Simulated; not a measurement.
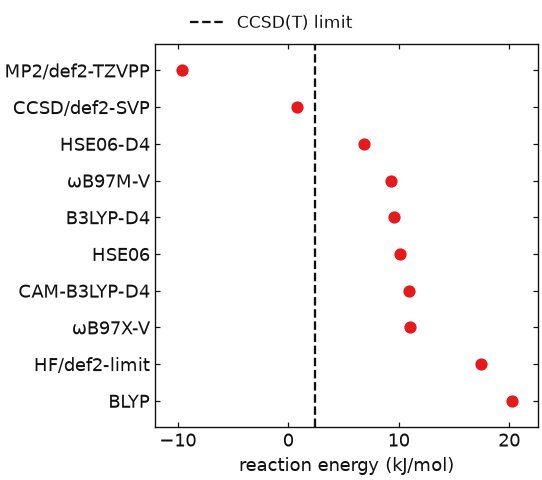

Electronic reaction energy of CdF₂ ([F][Cd][F]) + SiH₄O (O[SiH3]) → CdSiH₃OF ([F][Cd][O][SiH3]) + HF (F) (SMILES in brackets) at several levels (functionals in def2-TZVPP unless a basis is named), isolated molecules at PBE0-D4 triple-zeta geometries, minima by their frequencies, no zero-point or thermal terms. The line is frozen-core CCSD(T) at the basis limit (MP2 extrapolated from triple and quadruple zeta, plus CCSD(T) less MP2 in a smaller set). No dispersion term is added to HSE06 and BLYP. The distance of MP2/def2-TZVPP and CCSD/def2-SVP to the limit includes basis error. Core potentials past Kr. The limit lies 5.7 kJ/mol from CCSD(T)/def2-TZVPP, so the line itself is uncertain by a part of that.

**What range do the values span, the line included?**

From −9.7 kJ/mol (MP2/def2-TZVPP) to 20.2 kJ/mol (BLYP).

**What do zero-point energy and temperature add?**

Zero-point change −4.7 kJ/mol; at 298.15 K and 1 bar the CCSD(T) limit plus thermal terms gives an enthalpy of reaction of 0.5 and a free energy of −1.7 kJ/mol (harmonic PBE0-D4 modes, ideal gas).

Known limits of this run: outer-core shells are correlated without core-valence functions, which makes the correlated values less sure; one conformer of each flexible molecule.
